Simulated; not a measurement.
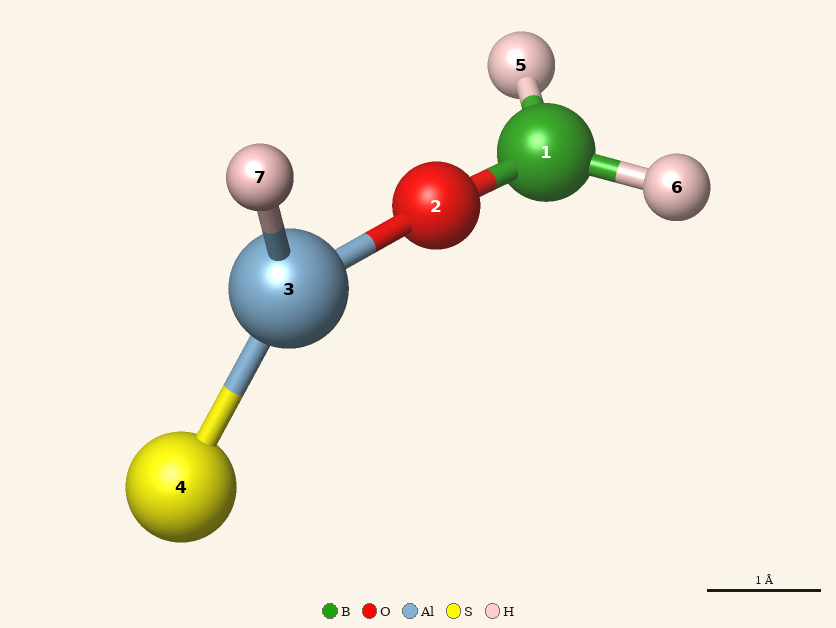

Orthographic view with a scale bar. State: charge −1, singlet. The geometry was computed by an optimisation with PBE0-D4/def2-TZVPD. No frequency run is at hand to confirm it as a minimum.

Give an XYZ file in the frame of the picture: x to the right, y up, z towards the viewer, origin at the mean of the atomic positions.

```xyz
7
AlBH3OS
B    1.16   0.63  -0.80
O    0.18   0.16  -0.06
Al  -1.13  -0.58   0.81
S   -2.08  -2.34   0.29
H    0.94   1.40  -1.71
H    2.32   0.32  -0.58
H   -1.38   0.41   2.06
```

Timing: the PBE0-D4/def2-TZVPD relaxation behind this (7 atoms in its input) took 38 s on 2 threads of AMD EPYC 7B13. The host was shared, so the time is rough. The program was a development build.
